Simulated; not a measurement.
# What CsIn (built on the sites of a database entry of NaB) distorts into

Which phase does CsIn (built on the sites of a database entry of NaB) fall into along its unstable mode, and how much energy does it gain?

Calculated with an electronic-structure code; DFT PBEsol, scalar-relativistic, plane waves, PAW.

The structure was built from a prototype and need not be the compound's stable phase.

## Step 1: The starting structure

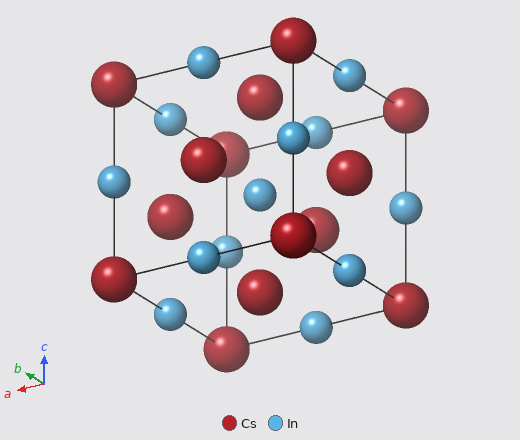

The starting structure, seen from a free direction (caesium red, indium blue). This picture shows the conventional cell, with its axes. Some periodic images of atoms are drawn too.

## Step 2: The dispersion

The cell comes from relaxations at this level that are not shown. Stability and thermal properties need the whole zone. Linear response on a 2×2×2 q mesh gives force constants as far as a supercell of that size would.

Contents of input.yaml:

```yaml
crystal:
  lattice:
    - [0.0, 3.8663539638, 3.8663539638]
    - [3.8663539638, 0.0, 3.8663539638]
    - [3.8663539638, 3.8663539638, 0.0]
  atoms:
    - { symbol: Cs, position: [0.0, 0.0, 0.0] }
    - { symbol: In, position: [0.5, 0.5, 0.5] }
kpoints:
  mp_grid: { grid: [8, 8, 8] }
hamiltonian:
  xc: pbesol
scf:
  occupations: { method: methfessel_paxton, width: 0.15 }
output:
  eigenvalues: true
phonons:
  method: dfpt
  qmesh: [2, 2, 2]
  temperatures: { t_max: 1000, t_step: 50 }
  qpath:
    path:
      - [[0.0, 0.0, 0.0], [0.5, 0.0, 0.5], [0.625, 0.25, 0.625]]
      - [[0.375, 0.375, 0.75], [0.0, 0.0, 0.0], [0.5, 0.5, 0.5], [0.5, 0.25, 0.75], [0.5, 0.0, 0.5]]
    npoints: 10
```

Command:

```console
> dft run input.yaml --threads 4 --pin off --max-ram 7168MiB --backend cpu --events-out ev --progress --plain --runs-dir out
```

Numbers of over 12 decimals in the logs are rounded to 6 here.

Log:

```text
Engine: dft, aarch64-unknown-linux-gnu
Pseudopotentials: kind: paw
Pseudopotential: Cs, paw, valence charge 9, recommended cutoff 420 eV (normal), Cs.paw
Pseudopotential: In, paw, valence charge 13, recommended cutoff 420 eV (normal), In.paw
Functional definition: PBEsol
  exchange = pbesol_x
  correlation = pbesol_c
Crystal: 2 atoms, lattice volume = 115.594 Å³
Basis set: ecut = 420 eV, 2229 PW (Γ), exchange–correlation on 80×80×80 points (8 copies of the dense FFT grid, shifted against one another)
Bands: 15, of which v1, the nominal top of the filled ones, is band 11 counted from 1 (10 counted from 0)
Symmetry: 48 space group operations
k-points: 29 of 512
Non-local potential: Cs, projectors of the file, l = 0: 3, l = 1: 2, l = 2: 2, l = 3: 2
Non-local potential: In, projectors of the file, l = 0: 2, l = 1: 2, l = 2: 2, l = 3: 2
PAW form: soft (Blöchl's): semilocal exchange-correlation on the pseudo side does not see the compensation charge
PAW frozen core: Cs, regenerated for the run's functional, and the local potential with it (the file was generated under x = pbe(κ = 0.804, μ = 0.219515), c = pbe(β = 0.066725))
PAW frozen core: In, regenerated for the run's functional, and the local potential with it (the file was generated under x = pbe(κ = 0.804, μ = 0.219515), c = pbe(β = 0.066725))
PAW one-centre angular grid: Cs, 194 points (default); XC on 64 Gauss nodes
PAW one-centre angular grid: In, 590 points (default); XC on 64 Gauss nodes
Initial density: superposition of atomic densities (neutral atoms: chi_scale 0, normalization atom), corrected by the library's trained network
Initial wavefunctions: pseudopotential atomic-orbital guess
Functional: x = pbesol(κ = 0.804, μ = 0.123457), c = pbesol(β = 0.046)
SCF iter   1: F=—  HF=-11110.326556 eV  |F-HF|=—  |Δ(HF+E_count)|=         —  Δρ=2.58e-3  dr2=1.19e-2  ethr=1.77e-3  ⟨swp⟩=6.6  Hψ=2462  notcnv=0
preconditioner: auto → Kerker (q_TF=auto, 2.069 Å⁻¹)  [metal: Δε(μ)=0.044 eV  Ē_g=12.811 eV  σ=0.150 eV  W_gap=0.25  n_scr=14 (ndim 8)  ℏωp=15.4 eV  f_vac=0.000  D(μ)=2.13/eV (n_scr^D=14)]
SCF iter   2: F=—  HF=-11110.324352 eV  |F-HF|=—  |Δ(HF+E_count)|=   2.20e-3  S|Δr|=    0.00e0  Δρ=1.46e-3  dr2=6.14e-3  ethr=5.41e-5  ⟨swp⟩=2.0  Hψ=810  notcnv=0
SCF iter   3: F=—  HF=-11110.323316 eV  |F-HF|=—  |Δ(HF+E_count)|=   1.04e-3  S|Δr|=    0.00e0  Δρ=4.94e-4  dr2=5.89e-4  ethr=2.79e-5  ⟨swp⟩=2.1  Hψ=727  notcnv=0
SCF iter   4: F=—  HF=-11110.323316 eV  |F-HF|=—  |Δ(HF+E_count)|=   2.56e-8  S|Δr|=    0.00e0  Δρ=3.09e-4  dr2=1.44e-4  ethr=2.68e-6  ⟨swp⟩=2.0  Hψ=579  notcnv=0
SCF iter   5: F=—  HF=-11110.323274 eV  |F-HF|=—  |Δ(HF+E_count)|=   4.22e-5  S|Δr|=    0.00e0  Δρ=6.92e-5  dr2=6.44e-6  ethr=6.54e-7  ⟨swp⟩=2.0  Hψ=725  notcnv=0
SCF iter   6: F=—  HF=-11110.323277 eV  |F-HF|=—  |Δ(HF+E_count)|=   2.91e-6  S|Δr|=    0.00e0  Δρ=1.87e-5  dr2=7.20e-7  ethr=2.93e-8  ⟨swp⟩=2.0  Hψ=742  notcnv=0
SCF iter   7: F=—  HF=-11110.323278 eV  |F-HF|=—  |Δ(HF+E_count)|=   1.39e-6  S|Δr|=    0.00e0  Δρ=7.34e-6  dr2=9.60e-8  ethr=3.27e-9  ⟨swp⟩=2.8  Hψ=718  notcnv=0
SCF iter   8: F=—  HF=-11110.323278 eV  |F-HF|=—  |Δ(HF+E_count)|=   3.25e-8  S|Δr|=    0.00e0  Δρ=1.47e-6  dr2=4.01e-9  ethr=4.36e-10  ⟨swp⟩=2.0  Hψ=725  notcnv=0
SCF iter   9: F=—  HF=-11110.323278 eV  |F-HF|=—  |Δ(HF+E_count)|=  7.49e-10  S|Δr|=    0.00e0  Δρ=3.52e-7  dr2=1.93e-10  ethr=1.82e-11  ⟨swp⟩=2.0  Hψ=706  notcnv=0
SCF iter  10: F=-11110.323278 eV  HF=-11110.323278 eV  |F-HF|=7.28e-12  |Δ(HF+E_count)|=  9.09e-12  S|Δr|=    0.00e0  Δρ=4.53e-8  dr2=2.62e-12  ethr=1.00e-12  ⟨swp⟩=4.5  Hψ=2301  notcnv=0
SCF 1 converged in 10 iterations: F = -11110.323278 eV  dr2 = 2.62e-12
  greatest PAW one-centre occupation: 0.982 electrons in one spin orbital (limit 2), on the In atom at site 1 (counted from 0), in its partial waves of l = 2
Initial density: read from a saved state, or passed on in memory by an earlier SCF of this step, an earlier step, the calling program or the single point that the run made first
iter 1 solved again at ethr=9.61e-7 eV; its pass at ethr=3.10e-3 eV (dr2=2.12e-4 eV) is discarded
SCF iter   1: F=—  HF=-11110.323279 eV  |F-HF|=—  |Δ(HF+E_count)|=         —  Δρ=2.62e-6  dr2=3.92e-9  ethr=9.61e-7  ⟨swp⟩=3.2  Hψ=3738  notcnv=0
eigensolver tolerance schedule: the retry pair's looser diagonalisation over-reported the residual by 54008.43 of it (diagonalisation noise at an unbounded share of the residual, at the tolerance the schedule requests for it); recorded, not acted on — ethr = c·dr2/N_el stays at c = 1.0e-1
preconditioner: auto → Kerker (q_TF=auto, 2.069 Å⁻¹)  [metal: Δε(μ)=0.051 eV  Ē_g=12.912 eV  σ=0.150 eV  W_gap=0.28  n_scr=14 (ndim 8)  ℏωp=15.4 eV  f_vac=0.000  D(μ)=2.11/eV (n_scr^D=14)]
SCF iter   2: F=—  HF=-11110.323278 eV  |F-HF|=—  |Δ(HF+E_count)|=   1.03e-6  S|Δr|=    0.00e0  Δρ=1.84e-6  dr2=2.14e-9  ethr=1.78e-11  ⟨swp⟩=3.6  Hψ=1157  notcnv=0
SCF iter   3: F=—  HF=-11110.323278 eV  |F-HF|=—  |Δ(HF+E_count)|=  7.77e-10  S|Δr|=    0.00e0  Δρ=1.08e-6  dr2=7.09e-10  ethr=9.73e-12  ⟨swp⟩=2.1  Hψ=689  notcnv=0
SCF iter   4: F=—  HF=-11110.323278 eV  |F-HF|=—  |Δ(HF+E_count)|=  3.04e-10  S|Δr|=    0.00e0  Δρ=4.84e-7  dr2=1.32e-10  ethr=3.22e-12  ⟨swp⟩=2.0  Hψ=580  notcnv=0
SCF iter   5: F=—  HF=-11110.323278 eV  |F-HF|=—  |Δ(HF+E_count)|=  3.82e-11  S|Δr|=    0.00e0  Δρ=3.49e-7  dr2=6.90e-11  ethr=1.00e-12  ⟨swp⟩=1.0  Hψ=435  notcnv=0
SCF iter   6: F=-11110.323278 eV  HF=-11110.323278 eV  |F-HF|=7.28e-12  |Δ(HF+E_count)|=  3.46e-11  S|Δr|=    0.00e0  Δρ=1.24e-7  dr2=8.25e-12  ethr=1.00e-12  ⟨swp⟩=2.0  Hψ=1218  notcnv=0
SCF 2 converged in 6 iterations: F = -11110.323278 eV  dr2 = 8.25e-12
phonons: the bands overlap, so this run is a metal and interpolates without the dipole-dipole term. If the crystal is really an insulator or semiconductor, its LO-TO splitting is missing
NSCF: frozen V_eff on 29 k-points
NSCF: frozen V_eff on 59 k-points
DFPT response loops at q = (0, 0, 0) (fractional): preconditioner auto → Kerker (q_TF=auto, 2.069 Å⁻¹) (partly filled bands, converged f_vac=0.000); β = 1.00, the filter's whole step (`scf.mixing.beta` (0.50) is not read by the response loops under this deck's `scf.mixing.preconditioner`; to damp them name `kerker` or `kerker_dos`, under which they read `scf.mixing.beta`, and type it under 1.00, their step now; both keys bind the ground state too); Broyden in place of MSR1
NSCF: frozen V_eff on 300 k-points
DFPT response loops at q = (0, 0, -0.5) (fractional): mixed as the last ones told, above
NSCF: frozen V_eff on 190 k-points
DFPT response loops at q = (0, -0.5, -0.5) (fractional): mixed as the last ones told, above
SCF converged after 10 iterations
Stability not checked: this state was not tested for a lower state beside it, because cold or Methfessel-Paxton smearing, or corrected tetrahedra, fill the levels in a way that the test cannot read (fill_not_monotonic; see scf.lower_state_search)
Free energy (F): -11110.323278 eV
Harris-Foulkes:  -11110.323278 eV  (|F-HF|=7.28e-12)
Internal energy: -11110.324523 eV  (E = F + TS)
E sigma→0 (E₀):  -11110.323589 eV
Entropy (-TS):   0.001244 eV (0.622 meV/atom)
Fermi energy:    4.267379 eV
--- Per-component energies (eV) ---
  E_band       = -171.193236
  E_kinetic    = 381.573951
  E_local      = -1865.871787  (includes V_loc(G=0)·N_el)
  E_nonlocal   = 398.165028
  E_hartree    = 728.360478
  E_xc         = -385.065022
  E_vxc        = -224.160839  (∫ρ·V_xc dr)
  E_paw        = -9063.216233  (= ΣΔE_a)
  E_vpaw       = -317.620573  (= ΣTr[D̂ρ^β])
  E_aug_tail   = 0.000024  (compensation charges beyond the density's cutoff)
  E_ewald      = -1304.651024
  E_core_change = 0.380063  (= ΣΔE_core)
  E_smearing   = 0.001244  (= −TS)
  E_closure    = 0.000000  (closes the sum)
  Σ components = -11110.323278   (vs F -11110.323278, Δ=0.00e0)
--- Band table (eV; the first three rows and the last of 29) ---
  k-point 0: bands = [... 7 lower, -5.2278, -5.2278, -1.3894, 5.8248, 5.8248, 5.8248, 6.9877, 6.9877]
  k-point 1: bands = [... 7 lower, -5.2281, -5.2281, -1.2723, 5.0264, 5.5052, 5.5052, 6.9476, 7.1876]
  k-point 2: bands = [... 7 lower, -5.2288, -5.2288, -0.9753, 4.0043, 5.0158, 5.0158, 6.9627, 7.6503]
  k-point 28: bands = [... 7 lower, -5.3520, -5.3117, -0.7228, 4.2418, 4.2923, 4.2923, 7.6700, 7.6700]
--- Phonons (Γ-DFPT): 2 representative perturbations + reference (Σ response iterations 6) ---
  ASR residual: 1.115e-4 → 0.000e0 eV/Å²; symmetrization residual: 5.406e-5 eV/Å²
  ASR residual per site (eV/Å²): 4.09e-5 1.12e-4
  Γ frequencies (cm⁻¹): 0.00 0.00 0.00 62.11 62.11 62.11
--- Phonons (arbitrary-q DFPT): 3 irreducible q on the 2×2×2 mesh ---
  q = [0.0000, 0.0000, 0.0000] (star 1, of the zone-centre solve; hermiticity 1.24e-4, symmetrization 2.49e-11): 0.00 0.00 0.00 62.11 62.11 62.11
  q = [0.0000, 0.0000, -0.5000] (star 4, 2 solved perturbations on 150 of 512 k-point pairs; hermiticity 4.35e-13, symmetrization 7.33e-12): -15.64 40.56 40.56 42.44 42.44 47.10
  q = [0.0000, -0.5000, -0.5000] (star 3, 4 solved perturbations in 308 linear systems a pass and spin channel, the states on 95 of 512 k-point pairs; hermiticity 1.23e-4, symmetrization 9.46e-13): -51.21 -29.38 -29.38 65.28 65.28 65.89
  sum rule: each row above includes the acoustic sum rule's correction from the zone centre's row sums; it moved no ω² by more than (0.51 cm⁻¹)²
  mesh force constants: q→R imaginary residual 8.29e-17; ASR residual 1.115e-4 → 0.000e0 eV/Å²; symmetrization residual 9.992e-16 eV/Å²
  interpolated dispersion: 62 rows × 6 modes
  density of states and harmonic sums: on the 14×14×14 q-mesh, interpolated from the force constants of a 2×2×2 supercell (no non-analytic term)
  largest difference from the sums on the solved wave vectors: F 9.62e-2 eV, S 1.13e-4 and C_V 1.76e-5 eV/K
  zero-point energy: 0.012370 eV/cell   skipped modes (ω ≤ 0): 186, of them read as no rigid motion or as one in doubt: 183 (1.809e0 modes/cell left out, lowest -51.21 cm⁻¹)   left out of the sums: 3.02e-1 of the cell's modes: C_V's classical limit lies that fraction below 3 k_B per atom; for a crystal, a wire or a layer, F and S can be off by more, and a phonons.interpolated_qmesh denser along its periods is the remedy for the sampling
```

It took 32 s on 4 threads of Arm Neoverse V2, shared host; peak memory 1.1 GiB; 2 min of CPU time.

In the SCF lines HF is the Harris–Foulkes energy and dr2 the Hartree energy of the density residual, in eV; the loop may stop once dr2 is under the threshold and the program's other checks hold. Hψ counts applications of the Hamiltonian.

Numbers from this step:

* volume per atom: 57.80 Å³
* gap on the k-mesh: 0 eV
* sum-rule residual before enforcement: 1.12e-4 eV/Å²
* lowest frequency on the path: -51.21 cm⁻¹
* point group: m-3m
* highest frequency on the path or at a solved wavevector: 65.9 cm⁻¹
* highest optical mode at the zone centre (no LO-TO term): 62.11 cm⁻¹
* lowest optical zone-centre mode: 62.11 cm⁻¹
* lowest mode on the q mesh (acoustic modes at Γ apart): -51.21 cm⁻¹

Frequencies (cm⁻¹) solved at each irreducible wavevector; negative means imaginary. Frequencies by wavevector, by row:

```
q in reciprocal lattice units  star  mode 1  mode 2  mode 3  mode 4  mode 5  mode 6
                        0 0 0     1       0       0       0    62.1    62.1    62.1
                     0 0 -0.5     4   -15.6    40.6    40.6    42.4    42.4    47.1
                  0 -0.5 -0.5     3   -51.2   -29.4   -29.4    65.3    65.3    65.9
```

Interpolated from a 2×2×2 q mesh. Phonon branches along the path, in cm⁻¹:

| point | branch 1 | branch 2 | branch 3 | branch 4 | branch 5 | branch 6 |
| --- | --- | --- | --- | --- | --- | --- |
| Γ | 0 | 0 | 0 | 62 | 62 | 62 |
| X | -51 | -29 | -29 | 65 | 65 | 66 |
| U | -46 | -23 | -14 | 58 | 60 | 65 |
| jump to K | -46 | -23 | -14 | 58 | 60 | 65 |
| Γ | 0 | 0 | 0 | 62 | 62 | 62 |
| L | -16 | 41 | 41 | 42 | 42 | 47 |
| W | -41 | -41 | 39 | 43 | 65 | 65 |
| X | -51 | -29 | -29 | 65 | 65 | 66 |

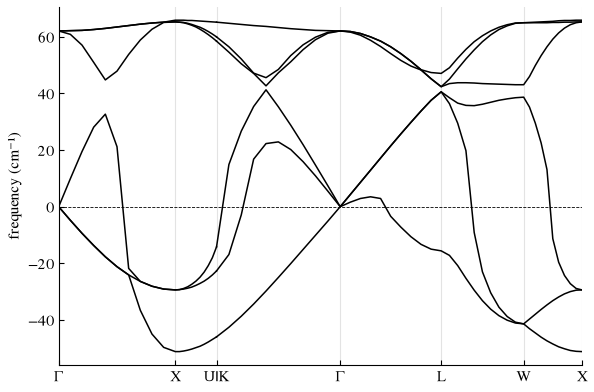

Phonon branches along the path.

Symmetry leaves 3 wavevectors to solve. The lowest mode among them, the acoustic zeros apart, lies at q = (0, -0.5, -0.5) and is imaginary, 51.2i cm⁻¹, so the energy falls along it.

## Step 3: The mode frozen in, largest atomic shift 0 Å

The mode followed lies at q = (0, -0.5, -0.5) with frequency 29.4i cm⁻¹ and is 2-fold degenerate, one of the unstable modes though not the softest. At small amplitude the distorted cell has space group no. 59 by a symmetry search on the positions. The undistorted cell that holds it gives the zero of energy on the same k mesh.

System of this step: CsIn (built on the sites of a database entry of NaB). It takes space group Fm-3m (No. 225, cubic). Conventional cell: a = 7.733 Å, b = 7.733 Å, c = 7.733 Å, α = 90.00°, β = 90.00°, γ = 90.00°. Nearest to Cs lie 6 In at 3.87 Å. Nearest to In lie 6 Cs at 3.87 Å. Farther neighbours are not listed.

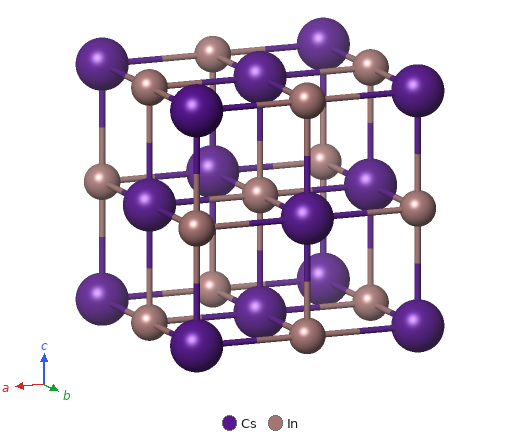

The cell of this step (caesium purple, indium brown). Some periodic images of atoms are drawn too.

Contents of input.yaml:

```yaml
crystal:
  lattice:
    - [0.0, -3.8663539638, -3.8663539638]
    - [0.0, 3.8663539638, -3.8663539638]
    - [7.7327079276, 0.0, 0.0]
  atoms:
    - { symbol: Cs, position: [0.5, 0.5, 0.5] }
    - { symbol: Cs, position: [0.0, 1.0, 0.0] }
    - { symbol: In, position: [0.5, 0.5, 0.0] }
    - { symbol: In, position: [0.0, 0.0, 0.5] }
kpoints:
  mp_grid: { grid: [8, 8, 6] }
hamiltonian:
  xc: pbesol
scf:
  occupations: { method: methfessel_paxton, width: 0.15 }
output:
  forces: true
  stress: true
  eigenvalues: true
```

Log:

```text
[...]
Crystal: 4 atoms, lattice volume = 231.188 Å³
Basis set: ecut = 420 eV, 4501 PW (Γ), exchange–correlation on 80×80×108 points (8 copies of the dense FFT grid, shifted against one another)
Bands: 27, of which v1, the nominal top of the filled ones, is band 22 counted from 1 (21 counted from 0)
Symmetry: 32 space group operations
[...]
k-points: 60 of 384
[...]
k-point 0: bands = [... 18 lower, -1.3896, -0.9034, 4.0743, 5.2081, 5.2081, 5.5612, 5.8237, 5.8252, ... 1 higher]
  k-point 1: bands = [... 18 lower, -1.3206, -0.8917, 3.9645, 5.2087, 5.2087, 5.2119, 5.6198, 5.6799, ... 1 higher]
  k-point 2: bands = [... 18 lower, -1.1521, -0.8944, 3.8202, 4.4208, 5.2271, 5.2271, 5.4545, 5.4545, ... 1 higher]
  k-point 59: bands = [... 18 lower, -0.7229, -0.7229, 4.2408, 4.2408, 4.2925, 4.2925, 4.2925, 4.2925, ... 1 higher]
[key lines of the parts left out:]
SCF converged after 8 iterations
Free energy (F): -22220.645129 eV
Fermi energy:    4.265654 eV
P = ⅓ Tr σ = 0.0092 GPa (0.092 kbar)
```

Run time: 4.5 s. Hardware: 4 threads; peak memory 0.7 GiB.

This step gave:

```
pressure                         : 0.009220 GPa
energy from the undistorted cell : 0 meV/atom
```

The run ends at a pressure of 0.01 GPa.

## Step 4: The mode frozen in, largest atomic shift 0.6 Å

The atoms are moved along the unstable eigenvector, the largest shift by 0.6 Å, with the cell fixed.

input.yaml, the sections that differ from step 3:

```yaml
crystal:
  lattice:
    - [0.0, -3.8663539638, -3.8663539638]
    - [0.0, 3.8663539638, -3.8663539638]
    - [7.7327079276, 0.0, 0.0]
  atoms:
    - { symbol: Cs, position: [0.4045354097, 0.5, 0.5] }
    - { symbol: Cs, position: [0.0954645903, 1.0, 0.0] }
    - { symbol: In, position: [0.6097323403, 0.5, 0.0] }
    - { symbol: In, position: [-0.1097323403, 0.0, 0.5] }
# kpoints, hamiltonian, scf, output: as in step 3
```

Log:

```text
[...]
Crystal: 4 atoms, lattice volume = 231.188 Å³
Basis set: ecut = 420 eV, 4501 PW (Γ), exchange–correlation on 80×80×108 points (8 copies of the dense FFT grid, shifted against one another)
Bands: 27, of which v1, the nominal top of the filled ones, is band 22 counted from 1 (21 counted from 0)
Symmetry: 8 space group operations
[...]
k-points: 100 of 384
[...]
k-point 0: bands = [... 18 lower, -1.3498, -0.7240, 3.8738, 5.1683, 5.2361, 5.2363, 5.9817, 6.0232, ... 1 higher]
  k-point 1: bands = [... 18 lower, -1.2897, -0.7431, 3.8583, 5.1917, 5.2432, 5.2892, 5.4608, 5.8560, ... 1 higher]
  k-point 2: bands = [... 18 lower, -1.1359, -0.8148, 3.9063, 4.6787, 5.2653, 5.4131, 5.4247, 5.5993, ... 1 higher]
  k-point 99: bands = [... 18 lower, -0.6956, -0.6956, 4.0751, 4.0751, 4.4360, 4.4360, 4.8669, 4.8669, ... 1 higher]
[key lines of the parts left out:]
SCF converged after 8 iterations
Free energy (F): -22220.859941 eV
Fermi energy:    4.166273 eV
P = ⅓ Tr σ = -0.5402 GPa (-5.402 kbar)
```

Elapsed: 7.5 s, on 4 threads; peak memory 0.83 GiB; 29 s of CPU time.

Numbers from this step:

| Property | Result |
| --- | --- |
| pressure | -0.5402 GPa |
| energy from the undistorted cell | -53.76 meV/atom |

The energy, extrapolated to zero smearing, is -53.76 meV/atom against the undistorted cell.

The run ends at a pressure of -0.54 GPa, with forces up to 0.14 eV/Å.

## Step 5: Energy along the mode, all amplitudes (two of the runs are shown above)

An imaginary frequency means negative curvature, so the energy should fall and then rise again as anharmonic terms take over.

Numbers from this step:

```
depth at the lowest point sampled  : 53.76 meV/atom
largest atomic shift at that point : 0.6 Å
```

The energy from the parent by largest atomic shift:

```
largest atomic shift (Å)  energy from the parent (meV/atom)
                   0.000                                  0
                   0.040                             -0.264
                   0.080                              -1.06
                   0.140                              -3.36
                   0.220                              -8.71
                   0.320                              -18.7
                   0.450                              -35.0
                   0.600                              -53.8
```

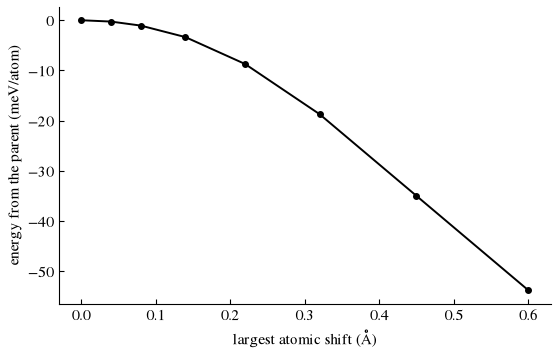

Energy from the parent against largest atomic shift.

Displacement at unit largest shift by atom:

| atom | x (Å) | y (Å) | z (Å) | size |
| --- | --- | --- | --- | --- |
| Cs1 | 0.000 | 0.615 | 0.615 | 0.870 |
| Cs2 | 0.000 | -0.615 | -0.615 | 0.870 |
| In3 | 0.000 | -0.707 | -0.707 | 1.000 |
| In4 | 0.000 | 0.707 | 0.707 | 1.000 |

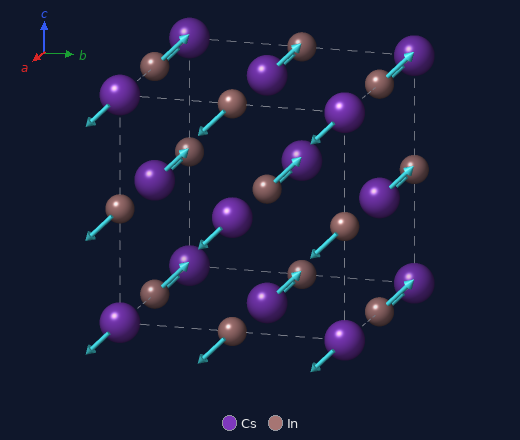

Displacement at unit largest shift as arrows, the longest 1.000 Å. Some periodic images of atoms are drawn too.

The lowest of the steps tried is the last one, at 0.6 Å, 53.8 meV/atom below the parent; the bottom of the well need not coincide with a step.

(Part 1 of 3 ends here.)

[Logs are printed without paths, hosts, clocks, repeated set-up lines and the standing remarks that a program may print on its own settings, such as how far it seeks lower states.]

[Hosts, paths, dates, database ids (printed as entryN), source tags and the programs' standing remarks are cut or masked in the printed files.]
